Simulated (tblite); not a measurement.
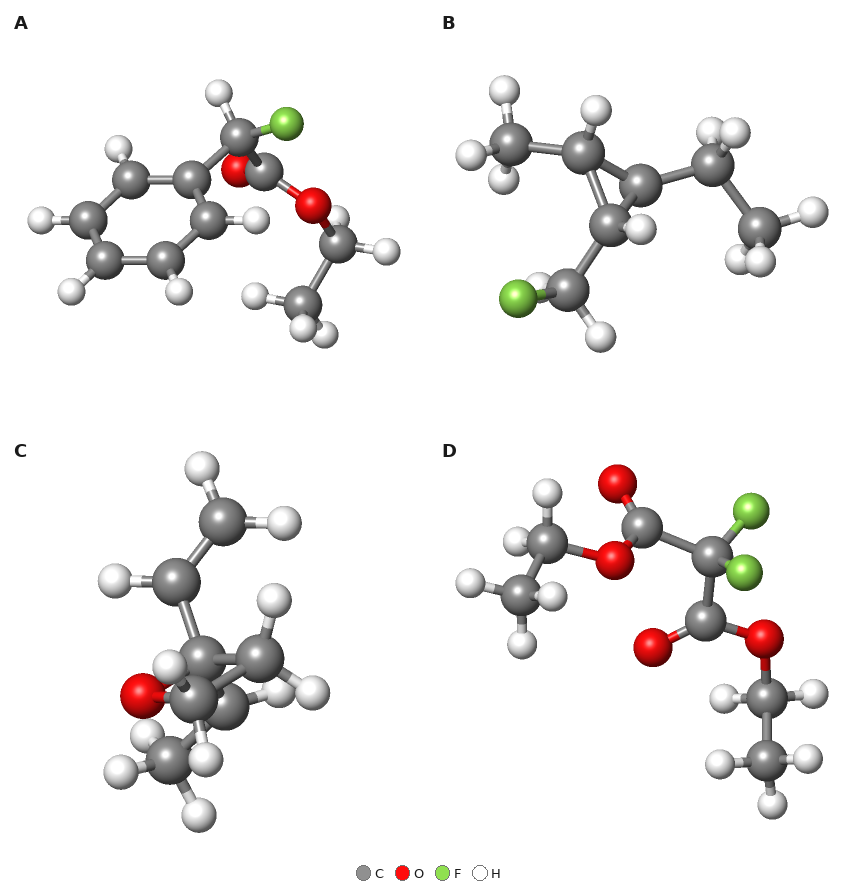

Simulated data, not a measurement (program: tblite).

Match each picture to its SMILES.
(1) C=C[C@@]1([CH]C)CCO1
(2) CCOC(=O)[C@H](F)c1ccccc1
(3) CC[C]1[C@@H](C)[C@H]1CF
(4) CCOC(=O)C(F)(F)C(=O)OCC

A is (2), B is (3), C is (1), D is (4).

Cost: 4 timed runs behind this (inputs of 19 to 24 atoms) took 0.48 to 1.1 s of wall time each, on 1 to 2 threads of various AMD EPYC, Arm Neoverse and Intel Xeon processors. The hosts were shared, so the times are rough.
